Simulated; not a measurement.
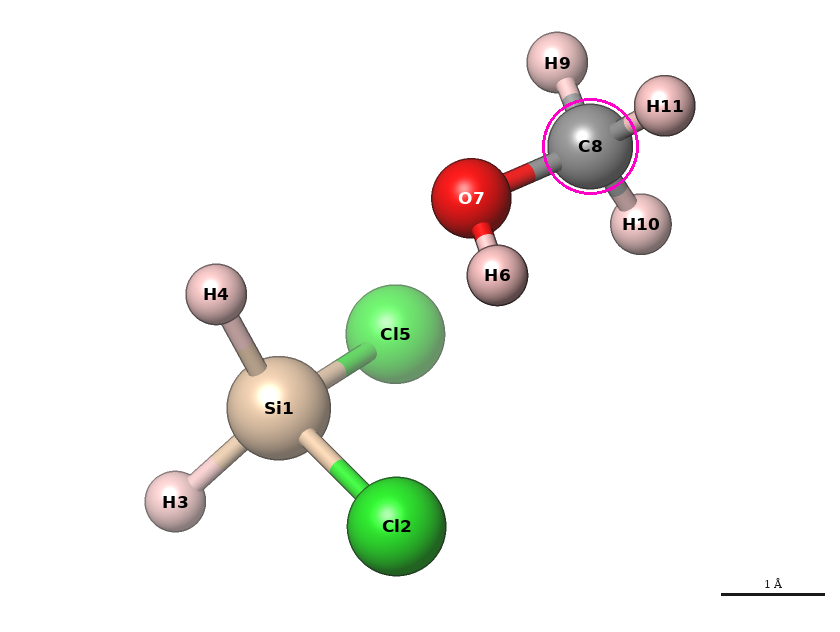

Orthographic view. Depth is shown by fading: the farther an atom, the more it takes the colour of the background. The geometry was computed by an optimisation with PBE0-D4/def2-TZVP.

> Name the neighbours of the circled atom.

The circled atom is C8; it is bonded to O7, H9, H10, H11.

> Which atom is farthest from the viewer?

Cl5, 2.2 Å behind the mean position.

> Of C8 and H11, which is nearer the viewer?

H11; the bond to C8 points away from the viewer, so it looks shorter than its 1.10 Å.

> Which atom is nearest the viewer?

H6, 1.5 Å in front of the mean position.

Cost: the PBE0-D4/def2-TZVP run behind this (11 atoms in its input) took 99 s of wall time on 8 threads of Arm Neoverse V2. The host was shared, so the time is rough. The program was a development build.
